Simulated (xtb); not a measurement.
**Geometry relaxation of GeHSCl$_{3}$ (part 1 of 3)**

System: GeHSCl$_{3}$, SMILES [SH][Ge]([Cl])([Cl])[Cl].
Method: GFN2-xTB (xtb 6.7.1).

The geometry comes from this level: PBE0-D4/def2-TZVP.

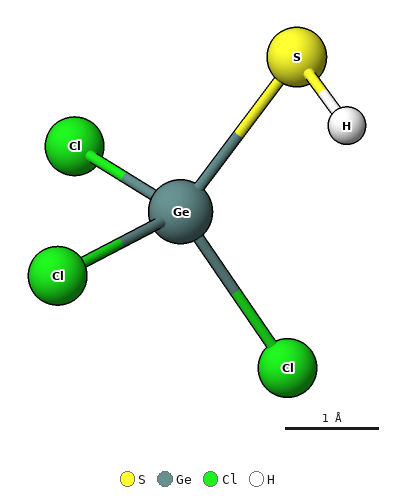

The input geometry (ball-and-stick view, seen at a tilt). Sticks mark near contacts. Bond lengths as drawn: Cl–Ge 2.12 to 2.13 Å, Ge–S 2.19 Å and H–S 1.35 Å.

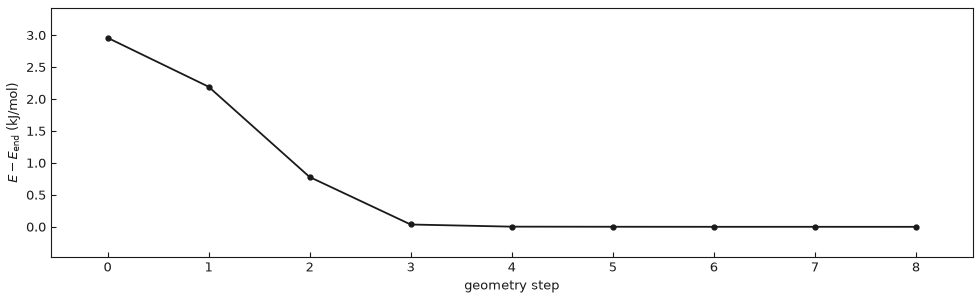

Progress of the relaxation, step by step (steps are counted from 0).

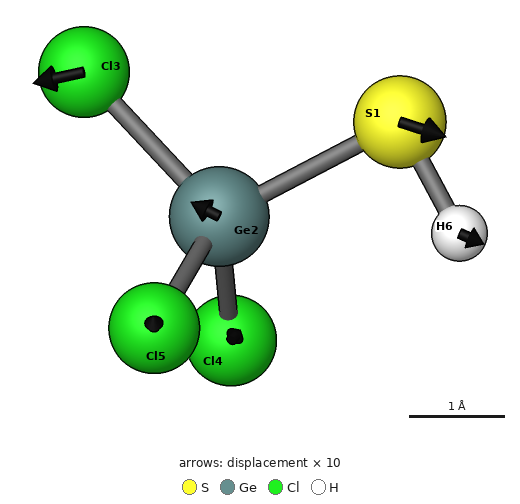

The starting structure with the displacements as black arrows, magnified 10 times (ball-and-stick view, seen at a tilt). The two geometries are laid on each other by the best rigid fit. After 8 geometry steps the energy has fallen by 2.96 kJ/mol. The largest move after the best rigid fit is that of Cl3, 0.058 Å. By element the largest moves are Cl 0.058 Å, S 0.054 Å, Ge 0.035 Å, H 0.029 Å. Among the contacts that change: S1–Ge2 2.188 → 2.249 Å, S1–H6 1.346 → 1.330 Å, Ge2–Cl4 2.129 → 2.140 Å. Among the angles that change: S1–Ge2–Cl3 107.1° → 109.8°. (Atoms are counted from 1 in the order of the input.)

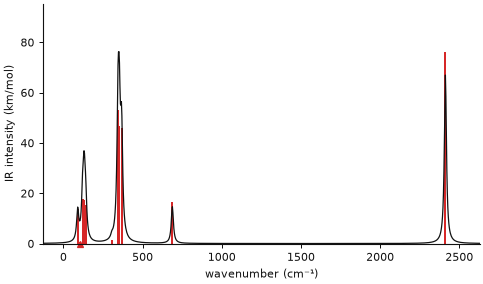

Harmonic infrared spectrum, unscaled: sticks (degenerate modes added up, dark ones marked on the axis) with a Lorentzian envelope of 16 cm⁻¹ full width, scaled to the tallest stick. 12 modes from 90 to 2412 cm⁻¹, none imaginary. The strongest line is at 2412 cm⁻¹ (76 km/mol). All modes, in cm⁻¹ (km/mol): 90 (13.7), 102 (0.5), 121 (17.6), 129 (11.8), 132 (17.4), 140 (15.2), 306 (1.6), 345 (53), 353 (47), 367 (46), 688 (16.6), 2412 (76).

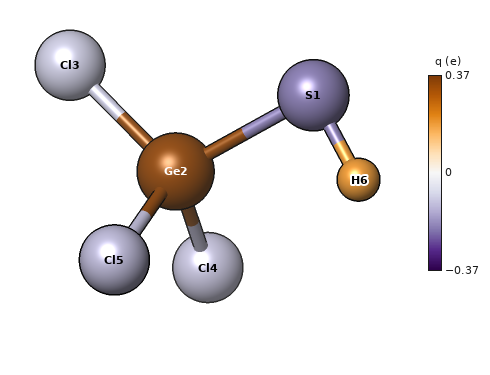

Mulliken charges, as the colour of each atom (ball-and-stick view, seen at a tilt; atoms are numbered from 1 in the order of the input). By element: S −0.21, Ge +0.35, Cl −0.12 to −0.10 and H +0.19 e.

These pictures come from the run below.

## Input file (geom.xyz)
```
6

S     -1.043200     0.605800     1.367400
Ge     0.338900    -0.255100    -0.094500
Cl     1.722600    -1.452300     0.981900
Cl    -0.655200    -1.466800    -1.536000
Cl     1.403000     1.236900    -1.179000
H     -1.724000     1.267600     0.414000
```

## File xtb.inp
```
$chrg 0
$spin 0
$end
```

Run as:
```bash
xtb geom.xyz --gfn 2 -I xtb.inp --ohess vtight > xtb.out
```

## Output
```
* xtb version 6.7.1
   ID    Z sym.   atoms
    1   16 S      1
    2   32 Ge     2
    3   17 Cl     3-5
    4    1 H      6

           -------------------------------------------------
          |                Calculation Setup                |
           -------------------------------------------------

          program call               : xtb geom.xyz --gfn 2 -I xtb.inp --ohess vtight
          coordinate file            : geom.xyz
          omp threads                :                     1

           -------------------------------------------------
          |                 G F N 2 - x T B                 |
           -------------------------------------------------

      * Hamiltonian:
        H0-scaling (s, p, d)           1.850000    2.230000    2.230000
        zeta-weighting                 0.500000
      * Dispersion:
        s8                             2.700000
        a1                             0.520000
        a2                             5.000000
        s9                             5.000000
      * Repulsion:
        kExp                           1.500000    1.000000
        rExp                           1.000000
      * Coulomb:
        alpha                          2.000000
        third order                    shell-resolved
        anisotropic                    true
        a3                             3.000000
        a5                             4.000000
        cn-shift                       1.200000
        cn-exp                         4.000000
        max-rad                        5.000000

          ...................................................
          :                      SETUP                      :
          :.................................................:
          :  # basis functions                  51          :
          :  # atomic orbitals                  46          :
          :  # shells                           16          :
          :  # electrons                        32          :
          :  max. iterations                   250          :
          :  Hamiltonian                  GFN2-xTB          :
          :  restarted?                      false          :
          :  GBSA solvation                  false          :
          :  PC potential                    false          :
          :  electronic temp.          300.0000000     K    :
          :  accuracy                    1.0000000          :
          :  -> integral cutoff          0.2500000E+02      :
          :  -> integral neglect         0.1000000E-07      :
          :  -> SCF convergence          0.1000000E-05 Eh   :
          :  -> wf. convergence          0.1000000E-03 e    :
          :  Broyden damping             0.4000000          :
          :  net charge                          0          :
          :  unpaired electrons                  0          :
          ...................................................

 iter      E             dE          RMSdq      gap      omega  full diag
   1    -19.0754727 -0.190755E+02  0.843E+00    3.88       0.0  T
   2    -18.5562482  0.519224E+00  0.104E+01    5.27       1.0  T
   3    -19.5327222 -0.976474E+00  0.362E+00    4.04       1.0  T
   4    -19.5337372 -0.101493E-02  0.652E-01    3.87       1.0  T
   5    -19.5332427  0.494500E-03  0.355E-01    3.87       1.0  T
   6    -19.5338120 -0.569293E-03  0.134E-01    3.86       1.0  T
   7    -19.5338324 -0.204141E-04  0.658E-02    3.86       1.0  T
   8    -19.5338404 -0.797192E-05  0.296E-02    3.86       1.4  T
   9    -19.5338413 -0.908091E-06  0.101E-02    3.86       4.0  T
  10    -19.5338416 -0.310513E-06  0.414E-03    3.86       9.9  T
  11    -19.5338416 -0.477662E-07  0.194E-03    3.86      21.1  T
  12    -19.5338416 -0.699418E-08  0.129E-03    3.86      31.7  T
  13    -19.5338416 -0.233200E-08  0.716E-04    3.86      57.0  T
  14    -19.5338416 -0.223838E-08  0.371E-04    3.86     110.0  T

   *** convergence criteria satisfied after 14 iterations ***

         #    Occupation            Energy/Eh            Energy/eV
      -------------------------------------------------------------
         1        2.0000           -1.0778424             -29.3296
       ...           ...                  ...                  ...
        10        2.0000           -0.4686133             -12.7516
        11        2.0000           -0.4669673             -12.7068
        12        2.0000           -0.4564824             -12.4215
        13        2.0000           -0.4563523             -12.4180
        14        2.0000           -0.4544638             -12.3666
        15        2.0000           -0.4519250             -12.2975
        16        2.0000           -0.4205174             -11.4429 (HOMO)
        17                         -0.2785649              -7.5801 (LUMO)
        18                         -0.1883919              -5.1264
        19                         -0.1401187              -3.8128
        20                         -0.1383254              -3.7640
        21                         -0.1176872              -3.2024
       ...                                ...                  ...
        46                          1.1842753              32.2258
      -------------------------------------------------------------
                  HL-Gap            0.1419524 Eh            3.8627 eV
             Fermi-level           -0.3495412 Eh           -9.5115 eV

 SCC (total)                   0 d,  0 h,  0 min,  0.015 sec
 SCC setup                      ...        0 min,  0.000 sec (  0.567%)
 Dispersion                     ...        0 min,  0.000 sec (  0.165%)
 classical contributions        ...        0 min,  0.000 sec (  0.080%)
 integral evaluation            ...        0 min,  0.002 sec ( 15.383%)
 iterations                     ...        0 min,  0.008 sec ( 55.223%)
 molecular gradient             ...        0 min,  0.004 sec ( 27.710%)
 printout                       ...        0 min,  0.000 sec (  0.800%)

         :::::::::::::::::::::::::::::::::::::::::::::::::::::
         ::                     SUMMARY                     ::
         :::::::::::::::::::::::::::::::::::::::::::::::::::::
         :: total energy             -19.512436480126 Eh    ::
         :: gradient norm              0.021572350639 Eh/a0 ::
         :: HOMO-LUMO gap              3.862722100965 eV    ::
         ::.................................................::
         :: SCC energy               -19.533834567390 Eh    ::
         :: -> isotropic ES           -0.003244741747 Eh    ::
         :: -> anisotropic ES          0.000184906999 Eh    ::
         :: -> anisotropic XC          0.002787885157 Eh    ::
         :: -> dispersion             -0.007660219271 Eh    ::
         :: repulsion energy           0.021398087264 Eh    ::
         :: add. restraining           0.000000000000 Eh    ::
         :: total charge               0.000000000000 e     ::
         :::::::::::::::::::::::::::::::::::::::::::::::::::::

      -----------------------------------------------------------
     |                   =====================                   |
     |                        A N C O P T                        |
     |                   =====================                   |
     |               Approximate Normal Coordinate               |
     |                Rational Function Optimizer                |
      -----------------------------------------------------------
      -----------------------------------------------------------
     |                   =====================                   |
     |                        A N C O P T                        |
     |                   =====================                   |
     |               Approximate Normal Coordinate               |
     |                Rational Function Optimizer                |
      -----------------------------------------------------------

          ...................................................
          :                      SETUP                      :
          :.................................................:
          :   optimization level         verytight          :
          :   max. optcycles                   200          :
          :   ANC micro-cycles                  20          :
          :   degrees of freedom                12          :
          :.................................................:
          :   RF solver                   davidson          :
          :   write xtbopt.log                true          :
          :   linear?                        false          :
          :   energy convergence         0.1000000E-06 Eh   :
          :   grad. convergence          0.2000000E-03 Eh/α :
          :   maxmium RF displ.          1.0000000          :
          :   Hlow (freq-cutoff)         0.1000000E-01      :
          :   Hmax (freq-cutoff)         5.0000000          :
          :   S6 in model hess.         20.0000000          :
          ...................................................

generating ANC from exact Hessian ...
Using Lindh-Hessian (1995)
 Shifting diagonal of input Hessian by    9.6572297640544341E-003
 Lowest  eigenvalues of input Hessian
    0.000000    0.000000    0.000000    0.000000    0.000000    0.000000
    0.010000    0.010633    0.011085    0.011415    0.012078    0.012682
    0.013068    0.114075    0.230717    0.262608    0.274511    0.790126
 Highest eigenvalues
    0.013068    0.114075    0.230717    0.262608    0.274511    0.790126

........................................................................
.............................. CYCLE    1 ..............................
........................................................................

 iter      E             dE          RMSdq      gap      omega  full diag
   1    -19.5338416 -0.195338E+02  0.211E-04    3.86       0.0  T
   2    -19.5338416 -0.188862E-10  0.177E-04    3.86     230.7  T
   3    -19.5338416  0.156920E-09  0.171E-04    3.86     239.0  T
     SCC iter.                  ...        0 min,  0.002 sec
     gradient                   ...        0 min,  0.004 sec
 * total energy  :   -19.5124365 Eh     change       -0.4039435E-09 Eh
   gradient norm :     0.0215712 Eh/α   predicted     0.0000000E+00 (-100.00%)
   displ. norm   :     0.3128570 α      lambda       -0.3420581E-02
   maximum displ.:     0.2225538 α      in ANC's #3, #7, #8, ...

........................................................................
.............................. CYCLE    2 ..............................
........................................................................
```

The xtb run behind this (6 atoms in its input) took 0.6 s on one thread of Intel Xeon Platinum 8259CL (Skylake/Cascade Lake). The host was shared with other jobs, which can slow a run.
